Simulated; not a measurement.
## Electronic structure of C₂H₆GeO₂ in real space

```xyz
11

Ge   -1.7349    0.5824    0.8425
O    -0.0687    1.2738    0.7248
C     0.9360   -1.0448   -0.2228
C     1.6180   -0.2366   -1.2860
O     2.1669   -0.7290   -0.0185
H    -2.6808    1.6995    1.3426
H    -2.0946    0.1754   -0.5927
H    -1.7549   -0.6050    1.8235
H     0.4128    1.2076    1.5603
H     1.4495    0.8422   -1.3078
H     2.0268   -0.7327   -2.1713
```

At this geometry the atoms fall into two loosely joined parts.

These are results of RKS B3LYP-D4/def2-SVP, not measurements.

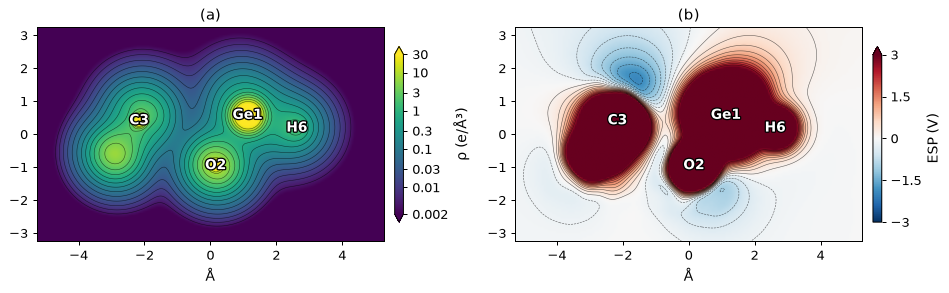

Figure 1. (a) total electron density; (b) molecular electrostatic potential on the plane of atoms O2, Ge1 and H6.

Q: Describe what can be read from this map.

A:
- The plane passes through Ge, O, C and H nuclei.
- Ge–O (1.81 Å): ρ at the midpoint is about 0.88 e/Å³.
- Ge–H (1.55 Å): ρ at the midpoint is about 1 e/Å³.
- In this plane, outside the dense part of the molecule, the potential is most negative (−1.9 V) near C3.

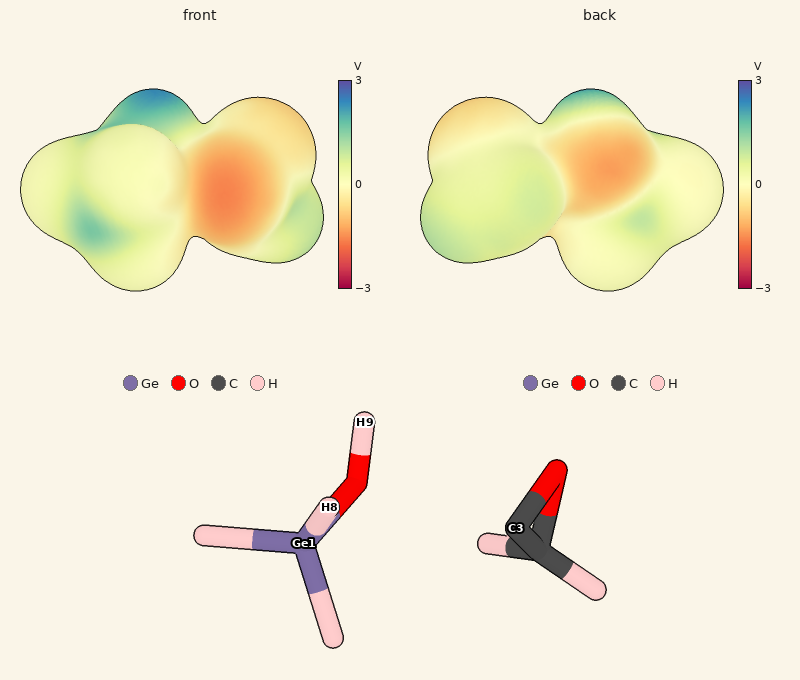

Figure 2. The molecular electrostatic potential painted on the density surface at 0.002 e/bohr³, seen from the front and from behind; red is negative and blue positive. The bare structure is drawn below in the same view.

Q: Which sites attract a positive test charge, and which a negative one?

A: A positive charge is drawn to the negative regions and a negative charge to the positive ones. The most negative region (about −1.6 V) lies over C3, the most positive (about +2.3 V) over H9.

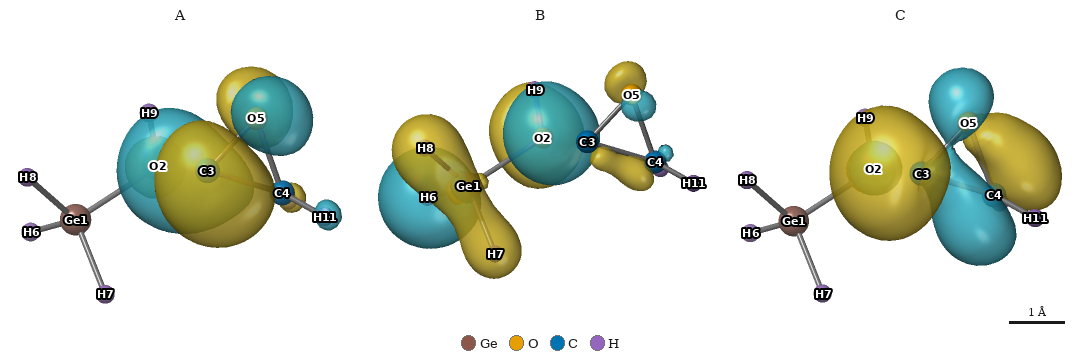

Figure 3. Three frontier orbitals at ±0.1 Å⁻³ᐟ² (yellow and cyan are the two phases), in no order.

Q: Which picture is the HOMO−1, the HOMO and the LUMO?

A: B is the HOMO−1 (−8.07 eV). Its weight (Hirshfeld) is mainly on O2 (about 55 %), Ge1 (about 15 %) and H6 (about 15 %). C is the HOMO (−6.82 eV). Its weight (Hirshfeld) is mainly on C3 (about 60 %), C4 (about 20 %) and O5 (about 10 %). A is the LUMO (−1.31 eV). It lies mainly on C3 (about 60 %) and O5 (about 20 %).

Q: What is the HOMO–LUMO gap?

A: 5.51 eV between the orbital energies.

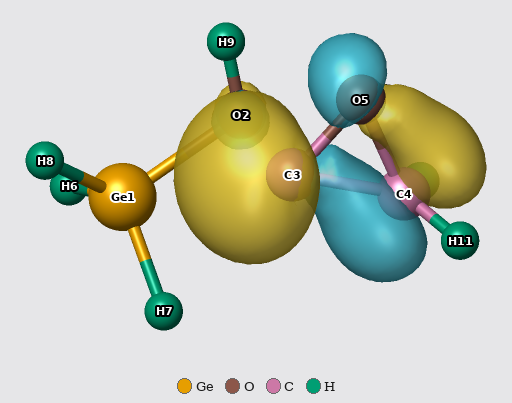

Figure 4. The HOMO at ±0.15 Å⁻³ᐟ² (yellow and cyan are the two phases), seen at a tilt.

Q: What is the character of this orbital?

A: It lies mainly on C3 (about 60 %), C4 (about 20 %) and O5 (about 10 %). Its energy is −6.82 eV.

Timing: the B3LYP-D4/def2-SVP relaxation behind this (11 atoms in its input) needed 26 s (wall time) on 2 threads of AMD EPYC 9R45 (Zen 5), with a peak memory of 0.34 GiB. The command was `dft run input.yaml --threads 2 --pin off --max-ram 3072MiB --backend cpu --events-out ev --progress --plain --runs-dir out`. The host was shared, so the time is rough. The program was a development build.
